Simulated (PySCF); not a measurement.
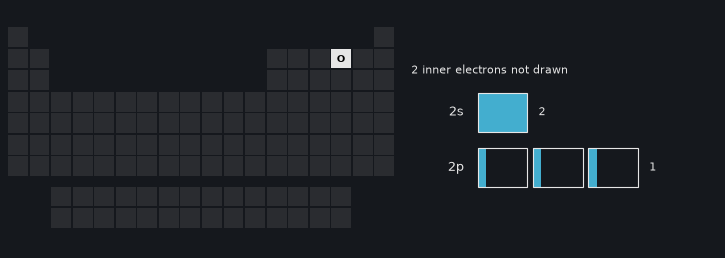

Figure 1. Left, the place of oxygen in the periodic table; right, the outer shells of the nominal configuration: a box for each of the 2l + 1 orbitals, shaded by the share of the shell that is filled, with the electron count at the right.

Atomic calculation, with input and output: O³⁺

System: O³⁺, configuration 1s2 2s2 2p1, multiplicity 2.
Method: unrestricted LDA, aug-cc-pV5Z, non-relativistic, point nucleus (PySCF).

### The program's output (extracts)
```
damping factor = 0
level_shift factor = 0
DIIS = <class 'pyscf.scf.diis.CDIIS'>
diis_start_cycle = 1
diis_space = 10
diis_damp = 0
SCF conv_tol = 1e-09
SCF conv_tol_grad = None
number electrons alpha = 3  beta = 2
XC functionals = LDA,VWN
    P. A. M. Dirac.,  Math. Proc. Cambridge Philos. Soc. 26, 376 (1930)
    F. Bloch.,  Z. Phys. 57, 545 (1929)
    S. H. Vosko, L. Wilk, and M. Nusair.,  Can. J. Phys. 58, 1200 (1980)
cycle= 1 E= -70.671607112606  delta_E= -0.00606  |g|= 0.0247  |ddm|= 0.263
cycle= 2 E= -70.6716280071447  delta_E= -2.09e-05  |g|= 0.00257  |ddm|= 0.0196
cycle= 3 E= -70.6716284943853  delta_E= -4.87e-07  |g|= 0.000164  |ddm|= 0.00313
cycle= 4 E= -70.6716284992109  delta_E= -4.83e-09  |g|= 9.47e-06  |ddm|= 0.000325
cycle= 5 E= -70.6716284992291  delta_E= -1.83e-11  |g|= 5.7e-08  |ddm|= 1.79e-05
converged SCF energy = -70.6716284992291  <S^2> = 0.7505851  2S+1 = 2.000585
```

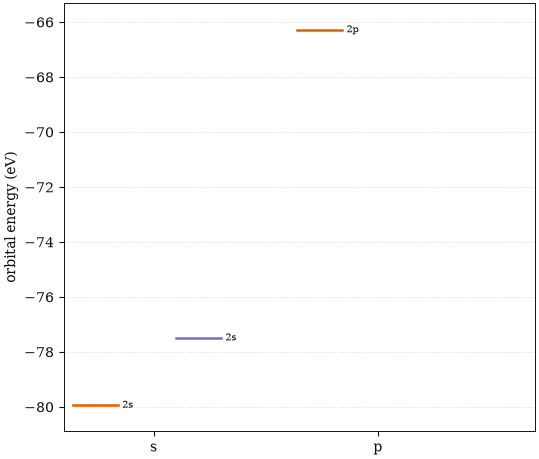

Figure 2. Orbital energies of the mean field, from the top down to −79.9 eV, by angular momentum, α spin at the left of each column and β at the right; ×n counts the orbitals under one label. The highest filled orbital is 2p α at −66.3 eV, the lowest empty one p α at −65.9 eV.

### Input file
```python
from pyscf import gto, scf, dft, mp, cc
import basis_set_exchange as bse
mol = gto.M(atom="O 0 0 0", charge=3, spin=1, symmetry="D2h",
            basis=gto.basis.parse(bse.get_basis("aug-cc-pV5Z", elements=["O"], fmt="nwchem")))
mf = dft.UKS(mol, xc="LDA,VWN")
mf.irrep_nelec = {'Ag': (2, 2), 'B2u': (1, 0)}
mf.kernel()
```

The script is an equivalent of what the driver set up; the driver started from orbitals of its own, so the log can be shorter than this script's would be, and it computed the properties (radii, ⟨L²⟩, response) afterwards. It held the occupations shell by shell, which the script's counts by irreducible representation don't always enforce.

### Summary

```
      quantity                      value
       outcome                  converged
  total energy         −70.671628 hartree
kinetic energy          70.416071 hartree
          ⟨S²⟩                      0.751
          ⟨L²⟩                       2.00
SCF iterations                          5
      hardware  1 CPU thread, shared host
```
